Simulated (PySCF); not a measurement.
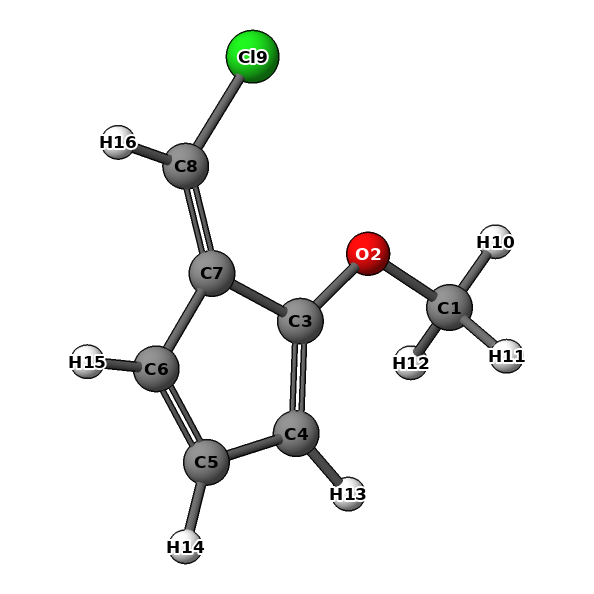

The questions are on isotropic NMR shieldings of the H atoms. Computed geometry: GFN2-xTB optimisation. No frequency run is at hand to confirm it as a minimum. Level of theory: GIAO PBE0/pcSseg-1 NMR shielding, non-relativistic, gas phase (PySCF 2.14.0).

Give the isotropic NMR shieldings of the H atoms atom by atom.

| atom | σ (ppm) |
| --- | --- |
| H10 | 27.44 |
| H11 | 27.98 |
| H12 | 27.99 |
| H13 | 26.47 |
| H14 | 25.36 |
| H15 | 26.12 |
| H16 | 24.82 |

Cost: the PBE0/pcSseg-1 NMR shielding run behind this (16 atoms in its input) needed 96 s on one thread (processor not recorded).
